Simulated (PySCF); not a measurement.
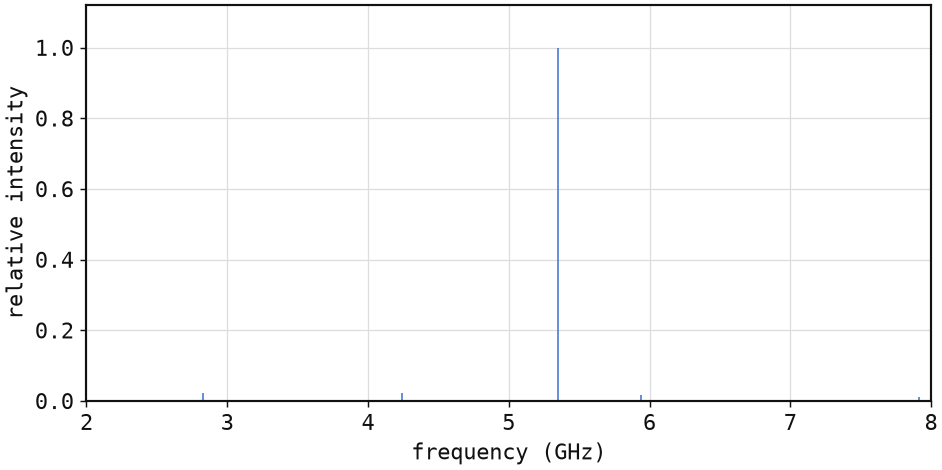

Simulated rotational absorption lines between 2 and 8 GHz at 2 K: rigid rotor with the equilibrium constants and dipole of one optimised conformer (PBE0-D3(BJ)/def2-SVP, PySCF), commonest isotopes; no centrifugal distortion, hyperfine structure, internal rotation or nuclear-spin weights; lines within 1 MHz of each other are summed.

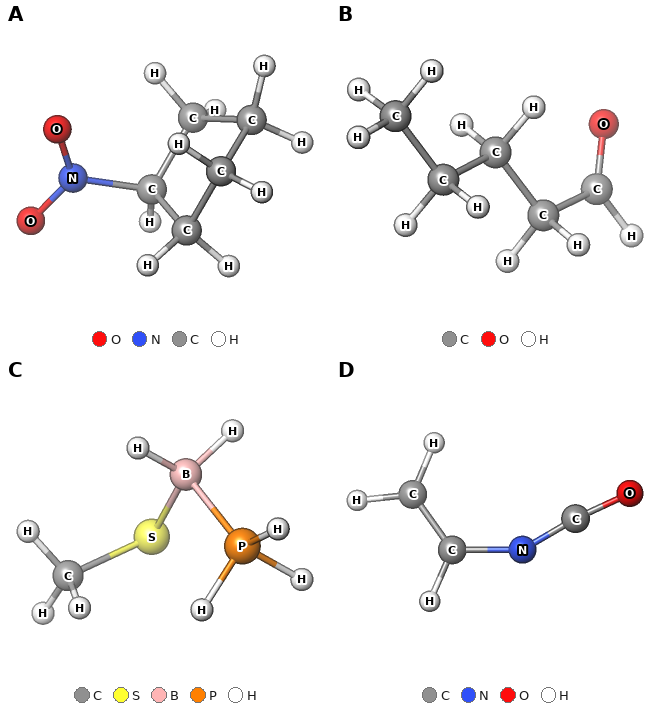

Which molecule gives this spectrum? Choose among the lettered structures.

Structure D, C₃H₃NO, SMILES C=CN=C=O. Rotational constants A, B, C = 25.24, 2.817, 2.534 GHz, |μa|, |μb|, |μc| = 2.15, 0.09, 0.00 D.

Note: coarse grid, loose stop and no frequency check, small forces are noise and the end may be a saddle.

Run times: 4 timed runs behind this (PBE0-D3(BJ)/def2-SVP geometry optimisation; inputs of 8 to 17 atoms) took 16 to 81 s of wall time each, on one thread of various Arm Neoverse and Intel Xeon processors. The hosts were shared with other jobs.
